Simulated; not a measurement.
# Quasiparticle gap of PtS2 (1T monolayer)

How far does one-shot GW move the PBE gap of PtS2 (1T monolayer)?

Calculated with an electronic-structure code; PBE, then G0W0 on it, plane waves, PAW.

### Step 1. The structure

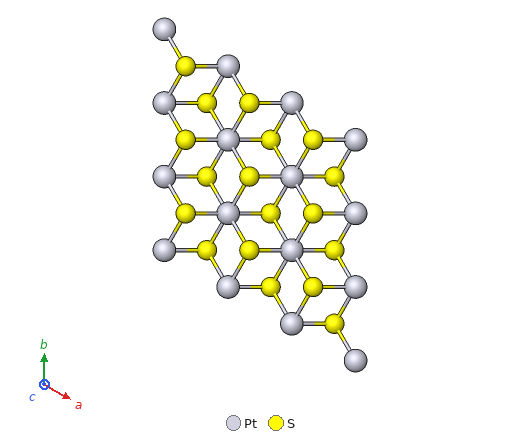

Start, viewed from above; platinum light grey, sulfur yellow. 3×3×1 cells are drawn. Some periodic images of atoms are drawn too.

The cell holds 3 atoms: 1 Pt and 2 S. Cell: a = 3.570 Å, b = 3.570 Å, c = 32.200 Å, α = 90.0°, β = 90.0°, γ = 120.0°. Vacuum lies along c.

The start is a generated structure, not a measured one. In the band run's own cell and settings the largest force is 0.06 eV/Å. Spin-orbit coupling is left out unless a step names it. The Coulomb interaction is cut off across the vacuum.

### Step 2. Relaxing the structure

The structure is relaxed first.

This step: DFT, PBE-D3(BJ), plane waves, PAW; PAW set soft_1.

input.yaml

```yaml
crystal:
  lattice:
    - [3.57, 0.0, 0.0]
    - [-1.785, 3.0917106915, 0.0]
    - [0.0, 0.0, 32.2]
  atoms:
    - { symbol: Pt, position: [0.0, 0.0, 0.5] }
    - { symbol: S, position: [0.3333333333, 0.6666666667, 0.5385093168] }
    - { symbol: S, position: [0.6666666667, 0.3333333333, 0.4614906832] }
  periodic: [true, true, false]
kpoints:
  mp_grid: { grid: [9, 9, 1] }
hamiltonian:
  xc: pbe
  dispersion: d3bj
  pseudopotentials: { kind: paw, paw: { folder: soft_1 } }
scf:
  occupations: { method: fermi_dirac, width: 0.02 }
relax:
  f_tol: 0.01
  max_steps: 100
  cell: {}
```

Run with:

```bash
> dft run input.yaml --threads 4 --pin off --max-ram 17510MiB --backend cpu --events-out ev --progress --plain --runs-dir out
```

Numbers of over 12 decimals in the logs are rounded to 6 here.

Log:

```text
Engine: dft, aarch64-unknown-linux-gnu
Pseudopotentials: kind: paw
Pseudopotential: Pt, paw, valence charge 18, recommended cutoff 420 eV (normal), soft_1/Pt.paw
Pseudopotential: S, paw, valence charge 6, recommended cutoff 420 eV (normal), soft_1/S.paw
Functional definition: PBE
  parameter kappa = 0.804
  parameter beta = 0.066725
  exchange = pbe_x(kappa = kappa, mu = beta*pi^2/3)
  correlation = pbe_c(beta = beta)
Crystal: 3 atoms, lattice volume = 355.405 Å³
Basis set: ecut = 420 eV, 6821 PW (Γ), exchange–correlation on 48×48×432 points (8 copies of the dense FFT grid, shifted against one another)
Bands: 19, of which v1, the nominal top of the filled ones, is band 15 counted from 1 (14 counted from 0)
Symmetry: 12 space group operations
Space group: P-3m1 (ITA 164), of the structure as read, at distance tolerance 7.1e-5 Å
k-points: 12 of 81
Non-local potential: Pt, projectors of the file, l = 0: 3, l = 1: 2, l = 2: 2, l = 3: 1
Non-local potential: S, projectors of the file, l = 0: 2, l = 1: 2, l = 2: 1
PAW form: soft (Blöchl's): semilocal exchange-correlation on the pseudo side does not see the compensation charge
PAW one-centre angular grid: Pt, 590 points (default); XC on 64 Gauss nodes
PAW one-centre angular grid: S, 110 points (default); XC on 64 Gauss nodes
Initial density: superposition of atomic densities (neutral atoms: chi_scale 0, normalization atom)
Initial wavefunctions: pseudopotential atomic-orbital guess
Functional: x = pbe(κ = 0.804, μ = 0.219515), c = pbe(β = 0.066725)
SCF iter   1: F=—  HF=-14332.092521 eV  |F-HF|=—  |Δ(HF+E_count)|=         —  Δρ=4.05e-2  dr2=7.15e0  ethr=3.10e-3  ⟨swp⟩=16.7  Hψ=2345  notcnv=0
preconditioner: auto → Resta (q_TF=auto, 1.807 Å⁻¹)  ε∞=2.0  [insulator: Δε(μ)=1.756 eV  Ē_g=9.142 eV  σ=0.020 eV  W_gap=1.00  n_scr=18 (ndim 8)  ℏωp=9.2 eV  f_vac=0.800  D(μ)=0.00/eV (n_scr^D=0)  ε∞_Penn≈2.0  vacuum switching on, ρ_ref=6.1e-3 e/Å³]
SCF iter   2: F=—  HF=-14331.722612 eV  |F-HF|=—  |Δ(HF+E_count)|=   3.70e-1  Δρ=2.72e-2  dr2=4.93e0  ethr=3.10e-3  ⟨swp⟩=5.1  Hψ=836  notcnv=0
SCF iter   3: F=—  HF=-14330.764269 eV  |F-HF|=—  |Δ(HF+E_count)|=   9.58e-1  Δρ=9.03e-3  dr2=9.71e-2  ethr=3.10e-3  ⟨swp⟩=4.8  Hψ=750  notcnv=0
SCF iter   4: F=—  HF=-14330.758723 eV  |F-HF|=—  |Δ(HF+E_count)|=   5.55e-3  Δρ=1.10e-3  dr2=6.54e-3  ethr=3.24e-4  ⟨swp⟩=3.8  Hψ=579  notcnv=0
SCF iter   5: F=—  HF=-14330.757162 eV  |F-HF|=—  |Δ(HF+E_count)|=   1.56e-3  Δρ=2.41e-4  dr2=1.41e-4  ethr=2.18e-5  ⟨swp⟩=3.5  Hψ=562  notcnv=0
SCF iter   6: F=—  HF=-14330.757215 eV  |F-HF|=—  |Δ(HF+E_count)|=   5.34e-5  Δρ=6.78e-5  dr2=2.10e-5  ethr=4.72e-7  ⟨swp⟩=3.7  Hψ=566  notcnv=0
SCF iter   7: F=—  HF=-14330.757271 eV  |F-HF|=—  |Δ(HF+E_count)|=   5.53e-5  Δρ=1.63e-5  dr2=1.43e-6  ethr=7.01e-8  ⟨swp⟩=3.2  Hψ=464  notcnv=0
SCF iter   8: F=-14330.757271 eV  HF=-14330.757271 eV  |F-HF|=1.03e-8  |Δ(HF+E_count)|=   1.32e-7  Δρ=1.63e-6  dr2=1.31e-8  ethr=3.33e-10  ⟨swp⟩=6.8  Hψ=1486  notcnv=0
SCF 1 converged in 8 iterations: F = -14330.757271 eV  dr2 = 1.31e-8
  greatest PAW one-centre occupation: 1.000 electrons in one spin orbital (limit 2), on the Pt atom at site 0 (counted from 0), in its partial waves of l = 0
relax step   1: F+E_penalty+E_count = -14330.75727068 eV  Δ(F+E_penalty+E_count) = +0.000e0 eV  max|allowed force component| = 1.765e-1 eV/Å  Δτ_max = 0.0000 Å  P = -1.387 N/m  Ω = 355.405 Å³  fix = [c, alpha, beta]  reactions: c -0.000 N/m  (8 SCF iters, dr2 threshold 1.00e-7 eV, accepted)
[...]
relax step   2: F+E_penalty+E_count = -14330.76459296 eV  Δ(F+E_penalty+E_count) = -7.322e-3 eV  max|allowed force component| = 2.941e-2 eV/Å  Δτ_max = 0.0037 Å  P = -0.092 N/m  Ω = 350.870 Å³  energy of the carried Pulay correction = +1.934e-4 eV  fix = [c, alpha, beta]  reactions: c -0.000 N/m  (6 SCF iters, dr2 threshold 3.00e-7 eV, accepted)
[...]
relax step   3: F+E_penalty+E_count = -14330.76487843 eV  Δ(F+E_penalty+E_count) = -2.855e-4 eV  max|allowed force component| = 1.546e-2 eV/Å  Δτ_max = 0.0078 Å  P = +0.015 N/m  Ω = 349.371 Å³  energy of the carried Pulay correction = +2.579e-4 eV  fix = [c, alpha, beta]  reactions: c +0.000 N/m  (5 SCF iters, dr2 threshold 5.41e-8 eV, accepted)
[...]
relax step   4: F+E_penalty+E_count = -14330.76490287 eV  Δ(F+E_penalty+E_count) = -2.444e-5 eV  max|allowed force component| = 1.590e-4 eV/Å  Δτ_max = 0.0023 Å  P = +0.000 N/m  Ω = 349.749 Å³  energy of the carried Pulay correction = +2.416e-4 eV  fix = [c, alpha, beta]  reactions: c +0.000 N/m  (5 SCF iters, dr2 threshold 1.49e-8 eV, accepted)
[...]
relax step   5: F+E_penalty+E_count = -14330.76466778 eV  Δ(F+E_penalty+E_count) = +2.351e-4 eV  max|allowed force component| = 3.007e-4 eV/Å  Δτ_max = 0.0000 Å  P = +0.001 N/m  Ω = 349.749 Å³  fix = [c, alpha, beta]  reactions: c +0.000 N/m  stress off target by 1.02e-3 N/m on what of the cell is left free  SCF on the basis re-selected at this cell (its energy is not comparable with the rows above)  (7 SCF iters)
basis re-selected at this cell: Δ(F+E_penalty+E_count) = +2.351e-4 eV, ΔP = +0.001 N/m vs the last step (what re-selecting the basis moved, of the pressure what is left beyond the Pulay correction that the steps carried, after the strain that the cell walked since its last selection, with what the two solves' SCF thresholds leave and, on support functions, any second-order correction that the steps lacked; it is no m [...]
SCF converged after 7 iterations
Free energy (F): -14330.764668 eV
Harris-Foulkes:  -14330.764668 eV  (|F-HF|=7.46e-11)
Internal energy: -14330.764668 eV  (E = F + TS)
E sigma→0 (E₀):  -14330.764668 eV
Fermi energy:    -5.456834 eV
--- Per-component energies (eV) ---
  E_band       = -807.752649
  E_kinetic    = 805.346243
  E_local      = -54724.387683  (includes V_loc(G=0)·N_el)
  E_nonlocal   = 271.799587
  E_hartree    = 26805.769265
  E_xc         = -409.289402
  E_vxc        = -435.666914  (∫ρ·V_xc dr)
  E_paw        = -10700.379704  (= ΣΔE_a)
  E_vpaw       = -336.383580  (= ΣTr[D̂ρ^β])
  E_aug_tail   = 0.001105  (compensation charges beyond the density's cutoff)
  E_ewald      = 23621.203390
  E_disp       = -0.827469  (pairwise vdW)
  E_smearing   = -0.000000  (= −TS)
  E_closure    = 0.000000  (closes the sum)
  Σ components = -14330.764668   (vs F -14330.764668, Δ=0.00e0)
--- Forces (eV/Å), atoms counted from 1 ---
  atom   1  Pt     0.00000000     0.00000000     0.00000000
  atom   2  S     -0.00000000    -0.00000000     0.00030066
  atom   3  S      0.00000000     0.00000000    -0.00030066
  max |Σ_I F_I| component: 2.31e-18 eV/Å
--- 2D stress c σ (N/m, compression-positive) ---
        0.001025       0.000000       0.000000
       -0.000000       0.001025       0.000000
        0.000000       0.000000       0.000000
  P = ½ c Tr σ = 0.0010 N/m
--- Relaxed structure (4 steps of the walk, 4 accepted, 1 SCFs on fresh bases) ---
  F+E_penalty+E_count = -14330.76466778 eV   max|allowed force component| = 3.007e-4 eV/Å   (the final SCF, on the basis selected at the relaxed cell)
  cell:  # Å, volume = 349.7494 Å³
    - [3.541484, 0.0, 0]
    - [-1.770742, 3.067015, 0]
    - [0, 0, 32.2]
  atoms:
    - { symbol: Pt, position: [0, 0, 0.5] }
    - { symbol: S, position: [0.333333, 0.666667, 0.538565] }
    - { symbol: S, position: [0.666667, 0.333333, 0.461435] }
```

It took 6.3 s on 4 threads of Arm Neoverse V1, shared host; peak memory 0.59 GiB; 23 s of CPU time.

The steps of the relaxation:

| step | energy less that of the first step (eV) | largest force component (eV/Å) | volume (Å³) |
| --- | --- | --- | --- |
| 1 | 0.0000 | 0.1765 | 355.40 |
| 2 | -0.0073 | 0.0294 | 350.87 |
| 3 | -0.0076 | 0.0155 | 349.37 |
| 4 | -0.0076 | 0.0002 | 349.75 |
| 5* | -0.0074 | 0.0003 | 349.75 |

Relaxation steps marked * repeat the geometry before them on a plane-wave basis chosen anew for their cell, so energy and pressure can jump there.

The run keeps the 12 symmetry operations that it works with, so distortions that break them were not tested.

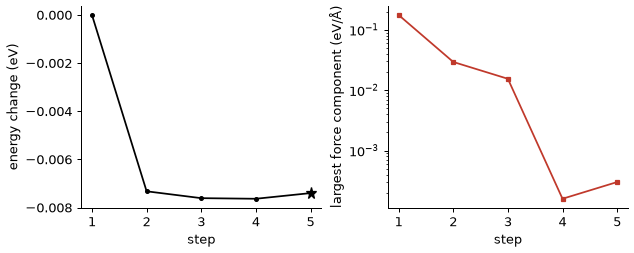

Energy and largest force along the relaxation. Stars mark steps on a basis chosen anew.

| cell as run | before | after | change |
| --- | --- | --- | --- |
| a (Å) | 3.570 | 3.541 | -0.8 % |
| b (Å) | 3.570 | 3.541 | -0.8 % |

The relaxed structure:

```cif
data_structure
_symmetry_space_group_name_H-M 'P 1'
_symmetry_Int_Tables_number 1
_cell_length_a 3.5415
_cell_length_b 3.5415
_cell_length_c 32.2000
_cell_angle_alpha 90.000
_cell_angle_beta 90.000
_cell_angle_gamma 120.000
_cell_volume 349.75
loop_
_atom_site_label
_atom_site_type_symbol
_atom_site_fract_x
_atom_site_fract_y
_atom_site_fract_z
_atom_site_occupancy
Pt1 Pt 0.00000 0.00000 0.50000 1
S2 S 0.33333 0.66667 0.53857 1
S3 S 0.66667 0.33333 0.46143 1
```

### Step 3. The PBE band structure

Levels along a band path and on the mesh show where this functional puts the band edges.

This step: DFT, PBE, plane waves, PAW; PAW set soft_1.

The cell differs from the one that the last finished run ended in (c 32.200 → 28.200 Å).

input.yaml

```yaml
crystal:
  lattice:
    - [3.5414836412, 0.0, 0.0]
    - [-1.7707418206, 3.0670148003, 0.0]
    - [0.0, 0.0, 28.2]
  atoms:
    - { symbol: Pt, position: [0.0, 0.0, 0.5] }
    - { symbol: S, position: [0.3333333333, 0.6666666667, 0.5440355586] }
    - { symbol: S, position: [0.6666666667, 0.3333333333, 0.4559644414] }
  periodic: [true, true, false]
kpoints:
  mp_grid: { grid: [6, 6, 1] }
  band_path:
    path:
      - [0, 0, 0]
      - [0.5, 0, 0]
      - [0.3333333333333, 0.3333333333333, 0]
      - [0, 0, 0]
    npoints: 10
hamiltonian:
  xc: pbe
  pseudopotentials: { kind: paw, paw: { folder: soft_1 } }
scf:
  occupations: { method: fermi_dirac, width: 0.02 }
  n_extra_bands: 5
output:
  eigenvalues: true
  forces: true
  stress: true
  write_density: true
  write_potential: true
  elf: true
  volumetric_format: npy
```

Log:

```text
[...]
Crystal: 3 atoms, lattice volume = 306.302 Å³
Basis set: ecut = 420 eV, 5945 PW (Γ), exchange–correlation on 48×48×384 points (8 copies of the dense FFT grid, shifted against one another)
Bands: 20, of which v1, the nominal top of the filled ones, is band 15 counted from 1 (14 counted from 0)
Symmetry: 12 space group operations
[...]
k-points: 7 of 36
[...]
SCF iter   1: F=—  HF=-14331.268263 eV  |F-HF|=—  |Δ(HF+E_count)|=         —  Δρ=4.35e-2  dr2=7.10e0  ethr=3.10e-3  ⟨swp⟩=16.9  Hψ=1433  notcnv=0
[...]
SCF iter   9: F=-14329.938180 eV  HF=-14329.938180 eV  |F-HF|=1.15e-8  |Δ(HF+E_count)|=   7.86e-8  Δρ=3.87e-6  dr2=2.55e-8  ethr=3.33e-10  ⟨swp⟩=29.1  Hψ=1710  notcnv=0
SCF 1 converged in 9 iterations: F = -14329.938180 eV  dr2 = 2.55e-8
[...]
NSCF: frozen V_eff on 31 k-points
WARN: The input density's exchange-correlation potential varies sharply where the density is thin. Do not read a vacuum level from v_tot or v_xc, or from such a field of the output density. On a cell that repeats whose density bears no net charge and no dipole along the vacuum's axis use v_es (v_loc + v_h of the components); under efield.dipole_correction with no amplitude use v_es + v_field, which holds any external [...]
SCF converged after 9 iterations
Free energy (F): -14329.938180 eV
[...]
Internal energy: -14329.938180 eV  (E = F + TS)
E sigma→0 (E₀):  -14329.938180 eV
Fermi energy:    -5.318531 eV
[...]
--- Forces (eV/Å), atoms counted from 1 ---
  atom   1  Pt    -0.00000000     0.00000000     0.00000000
  atom   2  S     -0.00000000    -0.00000000     0.06354869
  atom   3  S      0.00000000     0.00000000    -0.06354869
  max |Σ_I F_I| component: 2.31e-18 eV/Å
--- 2D stress c σ (N/m, compression-positive) ---
        1.287543      -0.000000       0.000000
       -0.000000       1.287543       0.000000
        0.000000       0.000000       0.000000
  P = ½ c Tr σ = 1.2875 N/m
--- Band table (eV; the first three rows and the last of 7) ---
  k-point 0: bands = [... 11 lower, -7.1739, -7.0594, -6.5916, -6.5916, -3.1068, -3.1068, -0.9169 (-0.9173°), -0.5583, ... 1 higher]
  k-point 1: bands = [... 11 lower, -8.0826, -6.6556, -6.5235, -6.3693, -4.2810, -3.4442, -0.2284 (-0.2297°), -0.0346, ... 1 higher]
  k-point 2: bands = [... 11 lower, -8.4692, -7.5312, -7.1642, -6.7911, -4.1526, -3.4846, -0.6172, 1.0063, ... 1 higher]
  k-point 6: bands = [... 11 lower, -8.8132, -8.6501, -7.0467, -7.0467, -4.1752, -4.1752, 0.5212, 2.6074, ... 1 higher]
  ° read free of the cell's end (the report's vacuum.weakly_bound_levels)
```

Run time: 2.3 s. Hardware: 4 threads; peak memory 0.52 GiB.

Numbers from this step:

```yaml
filled_bands: 15
gap: 1.819 eV
valence_top_at: k = (0.150, 0.000, 0.000)
conduction_bottom_at: k = (0.250, 0.000, 0.000)
least_direct_gap: 1.939 eV
cell_height: 28.20 Å
thickness_between_outer_atoms: 2.484 Å
ionisation_potential_top_face: 6.360 eV
electron_affinity_top_face: 4.542 eV
```

Over mesh and path the gap is 1.819 eV, from k = (0.150, 0.000, 0.000) to k = (0.250, 0.000, 0.000). The least direct gap found is 1.939 eV, at k = (0.200, 0.000, 0.000). On the 6×6×1 mesh alone the same run gives 2.081 eV, so that mesh misses an edge of PBE: 2.081 − 1.819 = +0.262 eV. The program's warnings for this run: xc potential rough in thin density.

Electronic bands along the path, in eV, zero at the top of the highest nominally filled band:

| point | band 12 | band 13 | band 14 | band 15 | band 16 | band 17 | band 18 | band 19 |
| --- | --- | --- | --- | --- | --- | --- | --- | --- |
| Γ | -0.81 | -0.70 | -0.23 | -0.23 | 3.25 | 3.25 | 5.44 | 5.80 |
| M | -2.11 | -1.96 | -1.67 | -1.42 | 2.89 | 3.03 | 5.53 | 6.75 |
| K | -2.45 | -2.29 | -0.69 | -0.69 | 2.19 | 2.19 | 6.88 | 8.97 |
| Γ | -0.81 | -0.70 | -0.23 | -0.23 | 3.25 | 3.25 | 5.44 | 5.80 |

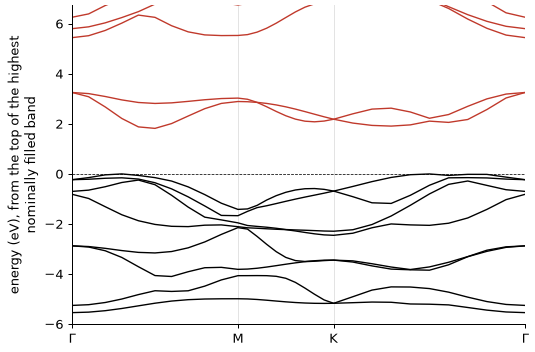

Electronic bands along the path; lines of filled and empty bands in two colours.

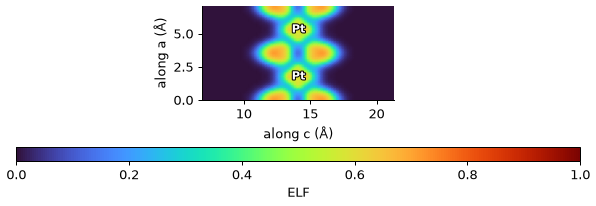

ELF in the ca plane at fractional y = 0.000, with atoms of Pt within 0.2 Å of it. It is the smooth field of the valence electrons, not physical close to the nuclei. The map starts off the cell's origin, so that atoms lie inside it. The far vacuum is left out of the map.

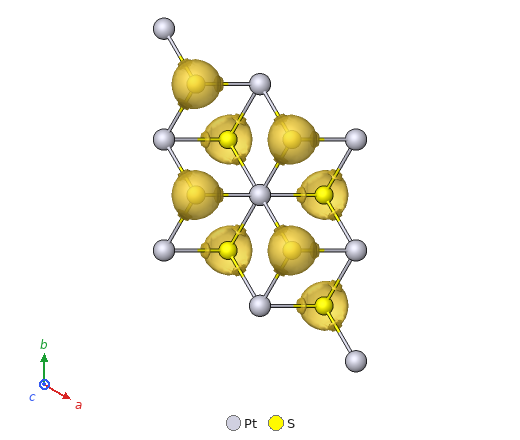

Surface of ELF = 0.85. 2×2×1 cells are drawn.

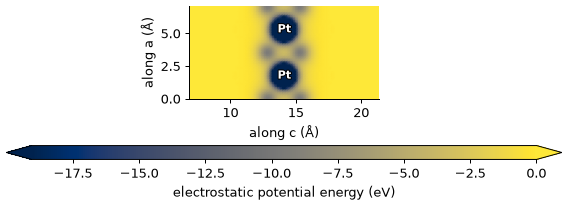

Electrostatic potential energy in the ca plane at fractional y = 0.000, with atoms of Pt within 0.2 Å of it. With pseudopotentials it is smooth inside the atoms' cores, unlike the true potential. The map starts off the cell's origin, so that atoms lie inside it. The far vacuum is left out of the map.

(Part 1 of 2 ends here.)

[Paths, hosts, dates, memory and timing lines, banners, echoed tables and standing remarks are left out of the program output.]

[Logs are printed without paths, hosts, clocks, repeated set-up lines and the standing remarks that a program may print on its own settings, such as how far it seeks lower states.]

[Runs of the session that timed out or met a known fault of the program may be left out.]

[Cells called generated may have been cut or substituted from an entry of the Crystallography Open Database or the Materials Project.]

[Hosts, paths, dates, database ids (printed as entryN), source tags and the programs' standing remarks are cut or masked in the printed files.]
